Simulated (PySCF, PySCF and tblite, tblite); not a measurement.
**C5H8O3: a path driven as a shift of bonds, and NMR exchange**

How fast is a shift of bonds in C5H8O3 (`COC(=O)/C=C(/C)O`), and when do the exchanging lines merge?

Programs: PySCF 2.14.0 with density-fitted response routines of our own, and tblite 0.8.0. All values are computed, except where a source is named. Atoms count from 0 throughout.

## (1) The starting structure

16 atoms, charge 0, multiplicity 1; geometry from: force field or distance geometry start.

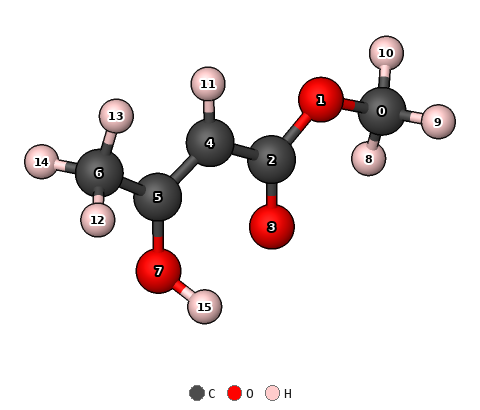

The starting geometry (carbon dark grey, oxygen red, hydrogen pink), atoms numbered.

## (2) GFN2-xTB relaxation, start minimum

Job settings and geometry (Å):

```
{"job": {"xc": "GFN2-xTB", "basis": "xTB", "kind": "relax"}, "charge": 0, "multiplicity": 1}
C      3.227700     0.395900     0.203600
O      1.858400     0.624400     0.530300
C      0.875600     0.004300    -0.175400
O      1.038600    -0.755800    -1.156200
C     -0.520600     0.286600     0.239500
C     -1.564000    -0.255000    -0.401200
C     -2.907200     0.107000     0.103800
O     -1.391100    -1.100600    -1.462100
H      3.363000     0.086800    -0.839700
H      3.639500    -0.357700     0.930700
H      3.722500     1.387300     0.397000
H     -0.688700     0.962500     1.085300
H     -3.479700    -0.835800     0.205300
H     -2.847000     0.607700     1.112800
H     -3.401100     0.840800    -0.544800
H     -0.933500    -1.989500    -1.331900
```

The run is started by

```sh
OMP_NUM_THREADS=1 python ens_run.py task.json out
```

One launch serves the whole session.

Log:

```text
step      E/eV     max force
  0    -733.23527    2.883
  1    -733.47375    2.442
  2    -733.61054    1.517
  3    -733.72661    1.057
  4    -733.85538    0.870
  5    -733.90845    0.772
  6    -734.00838    0.786
  7    -734.07378    0.952
  8    -734.12676    0.588
  9    -734.16308    0.719
 10    -734.17854    1.237
 11    -734.22348    0.676
 12    -734.25752    0.413
 13    -734.27911    0.252
 14    -734.28581    0.230
 15    -734.29669    0.291
 16    -734.30739    0.289
 17    -734.31768    0.288
 18    -734.32402    0.229
 19    -734.32851    0.223
 20    -734.33156    0.161
 21    -734.33323    0.126
 22    -734.33442    0.140
 23    -734.33591    0.141
 24    -734.33793    0.186
 25    -734.34033    0.184
 26    -734.34269    0.146
 27    -734.34491    0.171
 28    -734.34715    0.153
 29    -734.34933    0.126
 30    -734.35087    0.083
 31    -734.35188    0.071
 32    -734.35287    0.082
 33    -734.35400    0.098
 34    -734.35501    0.084
 35    -734.35561    0.058
 36    -734.35594    0.050
 37    -734.35623    0.041
 38    -734.35658    0.047
 39    -734.35683    0.036
 40    -734.35696    0.021
 41    -734.35702    0.021
 42    -734.35707    0.020
 43    -734.35712    0.018
 44    -734.35716    0.018
 45    -734.35718    0.016
 46    -734.35721    0.015
 47    -734.35725    0.015
 48    -734.35730    0.021
 49    -734.35735    0.018
 50    -734.35738    0.014
 51    -734.35741    0.015
 52    -734.35743    0.011
 53    -734.35744    0.010
 54    -734.35746    0.010
 55    -734.35747    0.010
 56    -734.35748    0.010
 57    -734.35749    0.011
 58    -734.35751    0.010
 59    -734.35752    0.010
 60    -734.35753    0.011
 61    -734.35755    0.009
 62    -734.35756    0.013
 63    -734.35758    0.014
 64    -734.35761    0.014
 65    -734.35764    0.015
 66    -734.35766    0.019
 67    -734.35770    0.021
 68    -734.35775    0.021
 69    -734.35784    0.029
 70    -734.35797    0.033
 71    -734.35811    0.029
 72    -734.35824    0.023
 73    -734.35835    0.024
 74    -734.35850    0.027
 75    -734.35868    0.030
 76    -734.35880    0.058
 77    -734.35863    0.090
 78    -734.35908    0.035
 79    -734.35923    0.034
 80    -734.35992    0.086
 81    -734.36018    0.035
 82    -734.36040    0.034
 83    -734.36064    0.067
 84    -734.36083    0.025
 85    -734.36094    0.024
 86    -734.36119    0.086
 87    -734.36144    0.015
 88    -734.36150    0.021
 89    -734.36160    0.034
 90    -734.36165    0.022
 91    -734.36175    0.019
 92    -734.36181    0.020
 93    -734.36192    0.022
 94    -734.36198    0.020
 95    -734.36207    0.023
 96    -734.36217    0.017
 97    -734.36226    0.030
 98    -734.36237    0.018
 99    -734.36243    0.015
100    -734.36247    0.013
101    -734.36250    0.013
102    -734.36253    0.011
103    -734.36255    0.020
104    -734.36257    0.013
105    -734.36259    0.014
106    -734.36261    0.011
107    -734.36263    0.012
108    -734.36266    0.017
109    -734.36268    0.018
110    -734.36271    0.013
111    -734.36273    0.010
112    -734.36275    0.009
113    -734.36277    0.015
114    -734.36279    0.013
115    -734.36282    0.010
116    -734.36283    0.010
117    -734.36284    0.009
118    -734.36285    0.009
119    -734.36287    0.007
120    -734.36288    0.008
121    -734.36289    0.006
122    -734.36290    0.006
123    -734.36291    0.005
124    -734.36291    0.011
125    -734.36292    0.007
126    -734.36294    0.005
127    -734.36295    0.009
128    -734.36296    0.010
129    -734.36297    0.011
130    -734.36299    0.010
131    -734.36302    0.012
132    -734.36304    0.013
133    -734.36308    0.013
134    -734.36313    0.015
135    -734.36319    0.018
136    -734.36326    0.018
137    -734.36332    0.017
138    -734.36336    0.017
139    -734.36338    0.020
140    -734.36343    0.021
141    -734.36346    0.016
142    -734.36354    0.016
143    -734.36357    0.019
144    -734.36360    0.009
145    -734.36362    0.015
146    -734.36363    0.011
147    -734.36364    0.008
148    -734.36365    0.009
149    -734.36366    0.008
150    -734.36367    0.006
151    -734.36368    0.006
152    -734.36369    0.008
153    -734.36370    0.008
154    -734.36370    0.007
155    -734.36371    0.005
156    -734.36371    0.005
157    -734.36372    0.006
158    -734.36372    0.005
159    -734.36373    0.008
160    -734.36375    0.011
161    -734.36377    0.011
162    -734.36379    0.010
163    -734.36381    0.010
164    -734.36384    0.011
165    -734.36386    0.012
166    -734.36388    0.009
167    -734.36389    0.009
168    -734.36390    0.007
169    -734.36391    0.008
170    -734.36391    0.008
171    -734.36392    0.004
172    -734.36392    0.005
173    -734.36392    0.004
174    -734.36392    0.003
```

The energy fell by 1.129 eV, and the atoms moved 0.38 Å (root mean square).

## (3) Relaxed scan, to the middle

Job settings and geometry (Å):

```
{"job": {"xc": "GFN2-xTB", "basis": "xTB", "coordinate": [["d", [15, 7], 1], ["d", [15, 3], -1]], "kind": "drive"}, "charge": 0, "multiplicity": 1}
C      3.153084     0.364486     0.151572
O      1.813702     0.678187     0.496165
C      0.862955    -0.029951    -0.129229
O      1.126765    -0.900682    -0.951732
C     -0.474571     0.341485     0.268056
C     -1.553094    -0.277511    -0.270936
C     -2.958604     0.064082     0.102000
O     -1.447601    -1.241294    -1.176534
H      3.322949     0.537975    -0.913345
H      3.368229    -0.683046     0.373823
H      3.781662     1.018881     0.749723
H     -0.578412     1.120699     1.000318
H     -3.450544    -0.820018     0.503624
H     -2.985289     0.862388     0.835604
H     -3.505820     0.364999    -0.789472
H     -0.483009    -1.391734    -1.352613
```

Log:

```text
point  coordinate     E/eV
  0     -0.567     -734.34206
  1     -0.395     -734.27562
  2     -0.213     -734.17521
  3     -0.017     -734.08296
```

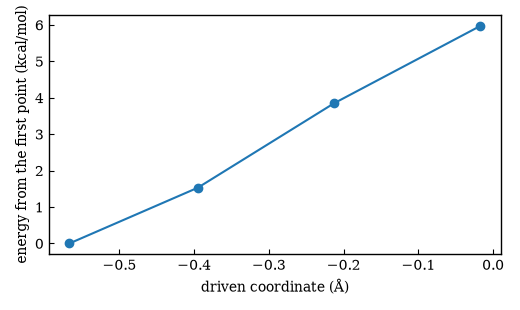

Energy along the scan.

## (4) Relaxed scan, from the middle, back

Job settings and geometry (Å):

```
{"job": {"xc": "GFN2-xTB", "basis": "xTB", "coordinate": [["d", [15, 7], 1], ["d", [15, 3], -1]], "kind": "drive"}, "charge": 0, "multiplicity": 1}
C      3.124126     0.309360     0.097563
O      1.813190     0.683266     0.496796
C      0.803193     0.031726    -0.072939
O      1.027370    -0.877676    -0.929368
C     -0.499568     0.391879     0.311400
C     -1.556718    -0.285155    -0.279690
C     -2.974171     0.040923     0.078858
O     -1.351503    -1.207751    -1.145759
H      3.258230     0.462920    -0.975820
H      3.310064    -0.742700     0.326262
H      3.801385     0.947586     0.660559
H     -0.643452     1.166705     1.039302
H     -3.460846    -0.850607     0.471095
H     -3.018580     0.837168     0.814915
H     -3.516642     0.336337    -0.817852
H     -0.127612    -1.236861    -1.218876
```

Log:

```text
point  coordinate     E/eV
  0     -0.132     -734.13227
  1     -0.225     -734.18211
  2     -0.315     -734.23280
  3     -0.402     -734.27916
  4     -0.486     -734.31559
  5     -0.570     -734.34297
  6     -0.653     -734.35782
  7     -0.738     -734.36378
```

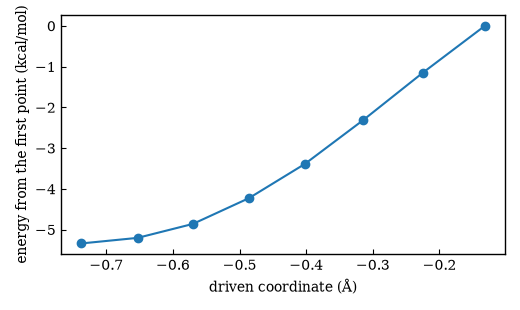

Energy along the scan.

## (5) Relaxed scan, from the middle, on

job is that of step 4.

Log:

```text
point  coordinate     E/eV
  0      0.066     -734.05921
  1      0.168     -734.04467
  2      0.267     -734.04288
  3      0.363     -734.04675
  4      0.455     -734.04947
  5      0.546     -734.04687
  6      0.636     -734.03708
  7      0.725     -734.01862
```

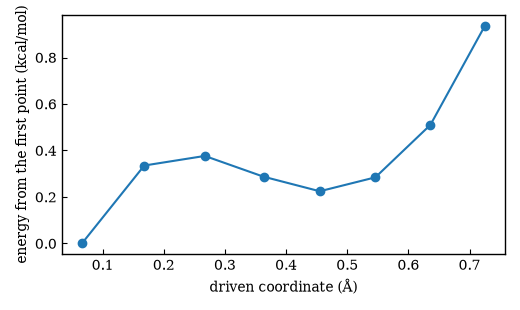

Energy along the scan.

## (6) Nudged elastic band, leg 1

Job settings and geometry (Å):

```
{"job": {"xc": "GFN2-xTB", "basis": "xTB", "kind": "neb"}, "charge": 0, "multiplicity": 1}
C      3.152596     0.359490     0.143996
O      1.814302     0.678354     0.488145
C      0.861344    -0.030611    -0.133032
O      1.122686    -0.905124    -0.952324
C     -0.475243     0.345026     0.263697
C     -1.555195    -0.275234    -0.271116
C     -2.960260     0.070113     0.100179
O     -1.451978    -1.243707    -1.171969
H      3.316939     0.509547    -0.925360
H      3.370541    -0.682568     0.388363
H      3.782796     1.027804     0.724888
H     -0.577456     1.127993     0.992168
H     -3.454991    -0.812918     0.500526
H     -2.986375     0.868383     0.833745
H     -3.505334     0.372836    -0.792019
H     -0.487879    -1.396565    -1.348701
```

Log:

```text
image   E - E0 / eV
  0       0.0000
  1       0.0197
  2       0.1195
  3       0.3131
  4       0.3076
  5       0.3011
  6       0.2984
```

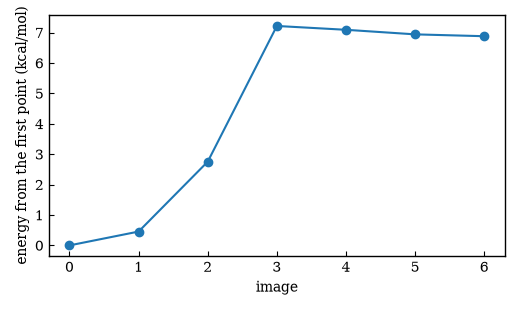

Energy along the band.

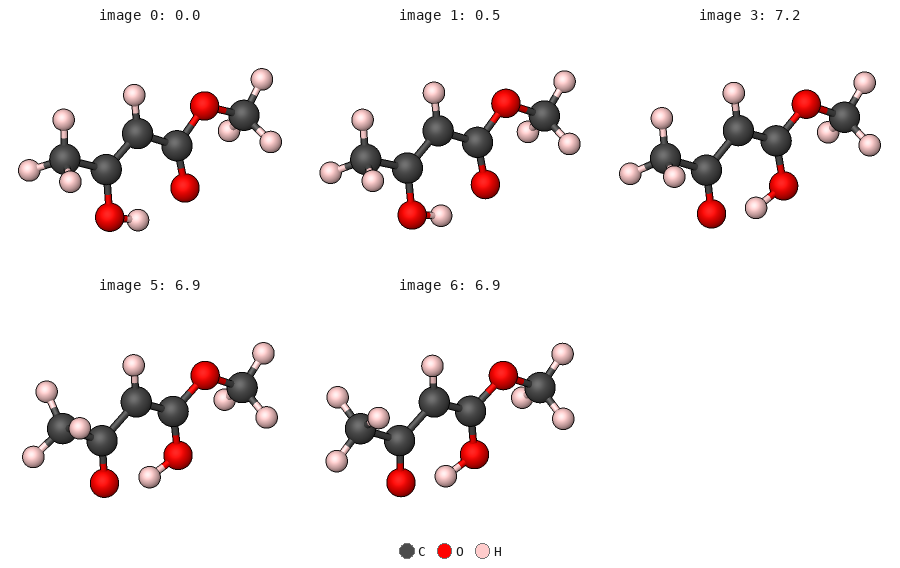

Images along the band, with energies in kcal/mol.

## (7) Saddle search, leg 1

Job settings and geometry (Å):

```
{"job": {"xc": "GFN2-xTB", "basis": "xTB", "kind": "saddle"}, "charge": 0, "multiplicity": 1}
C      3.107891     0.289459     0.170353
O      1.805826     0.673264     0.586234
C      0.781655     0.047497     0.015350
O      1.046270    -0.868055    -0.883165
C     -0.505311     0.373246     0.375896
C     -1.587076    -0.303810    -0.248007
C     -2.987204     0.060419     0.164484
O     -1.402431    -1.184664    -1.111077
H      3.237970     0.462236    -0.899997
H      3.285130    -0.766858     0.382992
H      3.794937     0.909881     0.740255
H     -0.669759     1.131369     1.117576
H     -3.426068    -0.781373     0.698152
H     -3.002556     0.937356     0.802852
H     -3.591332     0.233886    -0.723615
H      0.112059    -1.213853    -1.188284
```

Log:

```text
step      E/eV     max force
  0    -734.05088   0.0100
  1    -734.04915   0.1512
  2    -734.05061   0.0257
  3    -734.05073   0.0051
  4    -734.05048   0.0137
  5    -734.05026   0.0173
  6    -734.05010   0.0098
  7    -734.04993   0.0270
  8    -734.05003   0.0037
lowest wavenumbers (cm-1): -77.9 93.2 123.2 159.3 187.1 206.8
```

Point group Cs; 1 imaginary mode, 78i cm⁻¹, carried by H12, H14, H13. It was not shown to link both ends.

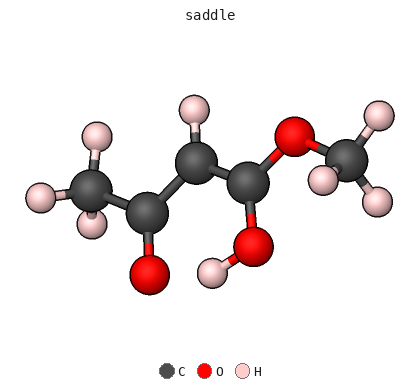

The saddle point.

## (8) Saddle search, leg 1

Job settings and geometry (Å):

```
{"job": {"xc": "GFN2-xTB", "basis": "xTB", "kind": "saddle"}, "charge": 0, "multiplicity": 1}
C      3.117530     0.300074     0.159762
O      1.812709     0.686750     0.563779
C      0.789772     0.044360     0.010405
O      1.026154    -0.884847    -0.858659
C     -0.500682     0.388503     0.382967
C     -1.570352    -0.299802    -0.219953
C     -2.982670     0.048053     0.156882
O     -1.370016    -1.203677    -1.074166
H      3.249354     0.444497    -0.914449
H      3.302510    -0.748664     0.400506
H      3.798111     0.939787     0.715685
H     -0.657383     1.160842     1.110536
H     -3.474871    -0.839967     0.550047
H     -3.020321     0.842655     0.894972
H     -3.526996     0.350158    -0.736558
H      0.007152    -1.228721    -1.141757
```

Log:

```text
step      E/eV     max force
  0    -734.04288   0.0414
  1    -734.04311   0.0094
  2    -734.04310   0.0014
  3    -733.92573   1.5365
  4    -734.04078   0.3677
  5    -734.04331   0.1671
  6    -734.04542   0.0729
  7    -734.04564   0.0142
  8    -734.04576   0.0266
  9    -734.04628   0.1547
 10    -734.04630   0.0330
 11    -734.04686   0.0421
 12    -734.04738   0.0570
 13    -734.04794   0.0560
 14    -734.04869   0.0540
 15    -734.04907   0.1033
 16    -734.04917   0.0211
 17    -734.04957   0.0534
 18    -734.04938   0.0061
 19    -734.04966   0.0088
 20    -734.04990   0.0202
 21    -734.05013   0.0208
 22    -734.05035   0.0202
 23    -734.05059   0.0335
 24    -734.05084   0.0212
 25    -734.05095   0.0633
 26    -734.05097   0.0079
 27    -734.05109   0.0202
 28    -734.05119   0.0242
 29    -734.05130   0.0135
 30    -734.05135   0.0247
 31    -734.05139   0.0070
 32    -734.05141   0.0108
 33    -734.05142   0.0054
 34    -734.05142   0.0022
lowest wavenumbers (cm-1): -838.8 50.7 93.6 111.5 176.2 199.9
```

Point group Cs; 1 imaginary mode, 839i cm⁻¹, carried by H15. Steps downhill from it reached both ends.

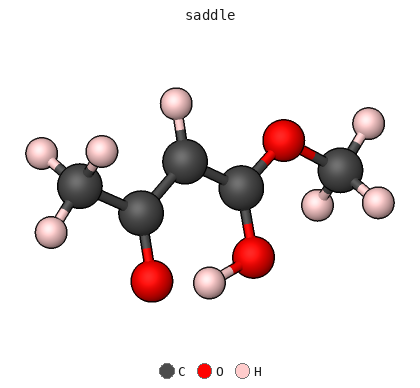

The saddle point.

## (9) DFT refinement, start: PBE0-D3(BJ)/def2-SVP

Job settings and geometry (Å):

```
{"job": {"xc": "PBE0", "basis": "def2-SVP", "kind": "refine"}, "charge": 0, "multiplicity": 1}
C      3.153084     0.364486     0.151572
O      1.813702     0.678187     0.496165
C      0.862955    -0.029951    -0.129229
O      1.126765    -0.900682    -0.951732
C     -0.474571     0.341485     0.268056
C     -1.553094    -0.277511    -0.270936
C     -2.958604     0.064082     0.102000
O     -1.447601    -1.241294    -1.176534
H      3.322949     0.537975    -0.913345
H      3.368229    -0.683046     0.373823
H      3.781662     1.018881     0.749723
H     -0.578412     1.120699     1.000318
H     -3.450544    -0.820018     0.503624
H     -2.985289     0.862388     0.835604
H     -3.505820     0.364999    -0.789472
H     -0.483009    -1.391734    -1.352613
```

Log:

```text
step      E/eV     max force
  0    -11436.01755   0.6613
  1    -11436.05517   0.1235
  2    -11436.05526   0.0487
  3    -11436.05489   0.0771
  4    -11436.05566   0.0550
  5    -11436.05549   0.0762
  6    -11436.05601   0.0217
  7    -11436.05605   0.0052
```

Wall time 1.9 min (1 thread of Arm Neoverse V1, shared host); peak memory 0.61 GiB.

Gain 0.038 eV; displacement 0.06 Å root mean square.

**DFT refinement, saddle of leg 1: PBE0-D3(BJ)/def2-SVP**

Job settings and geometry (Å):

```
{"job": {"xc": "PBE0", "basis": "def2-SVP", "kind": "refine"}, "charge": 0, "multiplicity": 1}
C      3.112148     0.263350     0.197991
O      1.810913     0.596885     0.657966
C      0.788539     0.036180     0.019681
O      1.024634    -0.764677    -0.963325
C     -0.504861     0.329784     0.430771
C     -1.566753    -0.276092    -0.260792
C     -2.975540     0.023594     0.162984
O     -1.361981    -1.063410    -1.226051
H      3.238539     0.559715    -0.845418
H      3.286136    -0.811332     0.283420
H      3.801928     0.811469     0.834637
H     -0.671027     0.999938     1.252031
H     -3.119881    -0.272289     1.199897
H     -3.164911     1.092159     0.086944
H     -3.673783    -0.516506    -0.470491
H     -0.021328    -1.071189    -1.291812
```

Log:

```text
step      E/eV     max force
  0    -11435.72644   0.5703
  1    -11435.75055   0.6672
  2    -11435.75564   0.4721
  3    -11435.74906   0.5074
  4    -11435.74400   0.5904
  5    -11435.72862   0.9040
  6    -11435.72811   0.8174
  7    -11435.71291   0.9394
  8    -11435.72626   0.2604
  9    -11435.74682   0.3271
 10    -11435.75422   0.4576
 11    -11435.74841   0.5161
 12    -11435.73677   0.7295
 13    -11435.74585   0.4732
 14    -11435.74079   0.4502
 15    -11435.72815   0.5746
 16    -11435.74021   0.2739
 17    -11435.72616   0.6653
 18    -11435.75128   0.2309
 19    -11435.77267   0.2815
 20    -11435.78467   0.4053
 21    -11435.81936   0.6394
 22    -11435.86420   0.6849
 23    -11435.87519   0.9599
 24    -11435.93194   0.6753
```

It took 6.5 min on 1 thread of Arm Neoverse V1, shared host; peak memory 0.62 GiB.

Why it failed: The run ended before it met its thresholds. Numbers from the part that failed are no properties of the molecule.

(Part 1 of 3 ends here.)
